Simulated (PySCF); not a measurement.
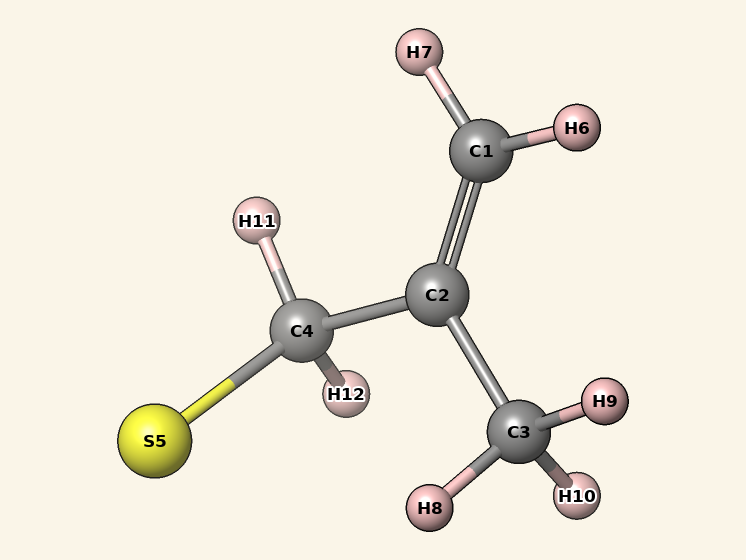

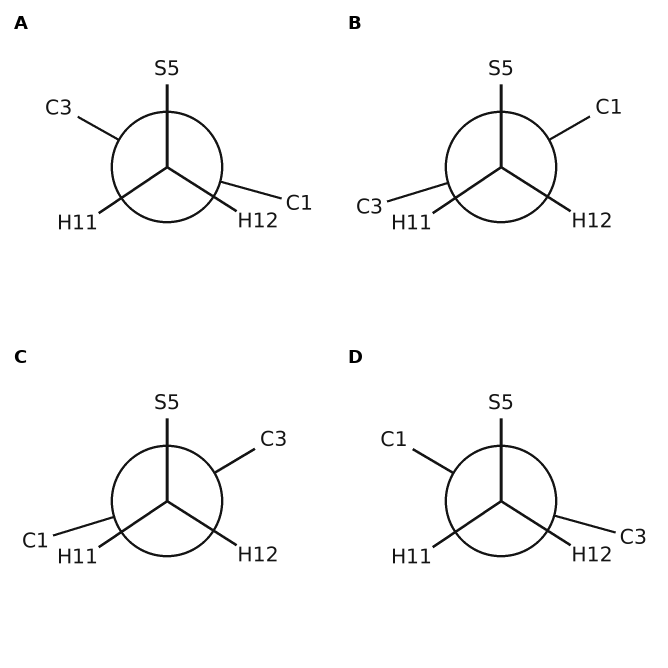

Distant atoms are faded towards the background colour. Bonds that would overlap in a projection are set slightly apart. State: charge −1, singlet. Computed geometry: PBE0-D3(BJ)/def2-SVP optimisation. No frequency run is at hand to confirm it as a minimum.

Which Newman projection shows the view along C4–C2, with C4 in front?

C. The torsion angle S5–C4–C2–C3 is 59°, synclinal (gauche).

Run time: the PBE0-D3(BJ)/def2-SVP geometry optimisation behind this (12 atoms in its input) needed 28 s of wall time on one thread (processor not recorded).
